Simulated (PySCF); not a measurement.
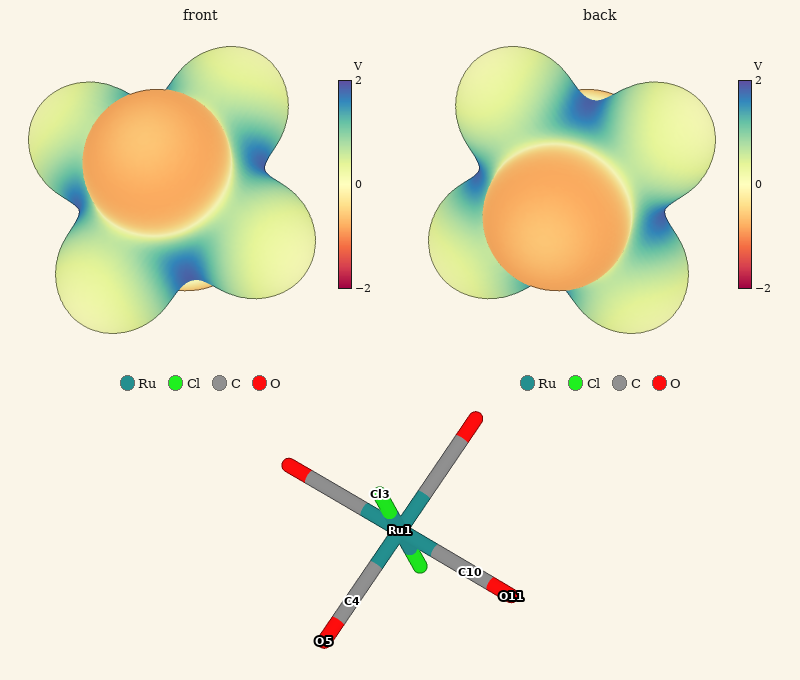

Figure. C4Cl2O4Ru. The molecular electrostatic potential painted on the density surface at 0.001 e/bohr³, seen from the front and from behind; the colour scale runs from red (negative) to blue (positive). The bare structure is drawn below in the same view.

Geometry: PBE0-D3(BJ)/def2-SVP; core potentials replace the inner electrons of Ru.

The calculation used CAM-B3LYP/def2-SVPD, SCF density, gas phase, scalar-relativistic core potentials on the heavy atoms (PySCF 2.14.0).

```yaml
atoms:
  - { symbol: Ru, position_ang: [0.0084, -0.0077, 0.0030] }
  - { symbol: Cl, position_ang: [0.0551, -0.0024, 2.4074] }
  - { symbol: Cl, position_ang: [-0.0409, -0.0066, -2.4014] }
  - { symbol: C, position_ang: [1.9648, -0.0200, -0.0361] }
  - { symbol: O, position_ang: [3.0948, -0.0271, -0.0598] }
  - { symbol: C, position_ang: [-1.9491, 0.0030, 0.0310] }
  - { symbol: O, position_ang: [-3.0794, 0.0085, 0.0410] }
  - { symbol: C, position_ang: [0.0208, 1.9493, 0.0020] }
  - { symbol: O, position_ang: [0.0318, 3.0795, 0.0004] }
  - { symbol: C, position_ang: [-0.0015, -1.9660, 0.0149] }
  - { symbol: O, position_ang: [-0.0065, -3.0961, 0.0285] }
```

Where is the surface potential most negative and most positive?

Answer. The most negative region (about −0.8 V, or −18 kcal/mol for a unit charge) lies over Cl2 and Cl3, the most positive (about +1.8 V, or +42 kcal/mol for a unit charge) over C4, C6, C8 and C10.

How polar is the molecule by this calculation?

Answer. Its dipole moment is zero.

The TDDFT CAM-B3LYP/def2-SVPD run behind this (11 atoms in its input) took 9.7 min on one thread of Intel Xeon at 2.7 GHz, with a peak memory of 1.8 GiB. The host was shared, so the time is rough.
